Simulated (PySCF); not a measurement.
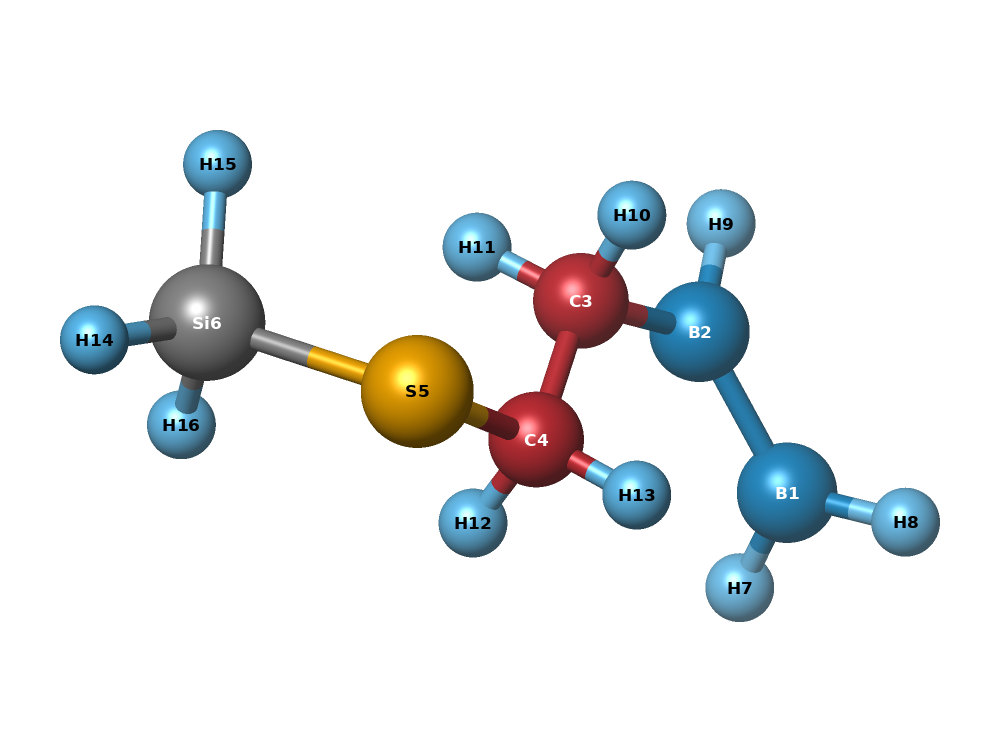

The geometry was computed by an optimisation with GFN2-xTB. No frequency run is at hand to confirm it as a minimum. Properties computed with B3LYP/pcJ-1 indirect spin-spin coupling, non-relativistic, gas phase (PySCF 2.14.0). Isotopes: 11B, 13C, 1H, 33S, 29Si.

Give the spin–spin coupling constants of these pairs, with the number of bonds between them: Si6/H14, B1/H9, B2/H7, Si6/H12.

| pair | bonds apart | J (Hz) |
| --- | --- | --- |
| Si6, H14 | 1 | −236.2 |
| B1, H9 | 2 | 8.3 |
| B2, H7 | 2 | 5.5 |
| Si6, H12 | 3 | −4.3 |

The geometry is semi-empirical. Around B, Si such bond lengths and angles can be off by a tenth of an ångström or more and by several degrees, and values that hang on the shape move with them.

Time and hardware: the B3LYP/pcJ-1 indirect spin-spin coupling run behind this (16 atoms in its input) took 2.5 min on one thread of Arm Neoverse N1, with a peak memory of 1.1 GiB. The host was shared with other jobs, which can slow a run.
